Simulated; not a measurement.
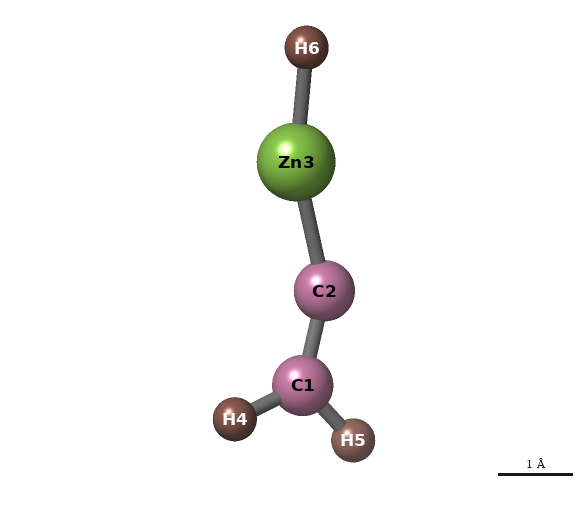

The view is orthographic, and the bar gives the scale. The species has charge −1 and is a spin singlet. The geometry was computed by an optimisation with PBE0-D4/def2-TZVPD. No frequency run is at hand to confirm it as a minimum.

Write Cartesian coordinates in Å in the frame of the picture: x to the right, y up, z towards the viewer, origin at the mean of the atomic positions.

```xyz
6
C2H3Zn
C    0.00  -1.29  -0.17
C    0.29   0.00  -0.14
Zn  -0.09   1.76   0.28
H   -0.93  -1.75   0.21
H    0.68  -2.04  -0.61
H    0.05   3.32   0.43
```

Run time: the PBE0-D4/def2-TZVPD run behind this (6 atoms in its input) took 60 s on 2 threads of Arm Neoverse N1. The host was shared, and the program was a development build.
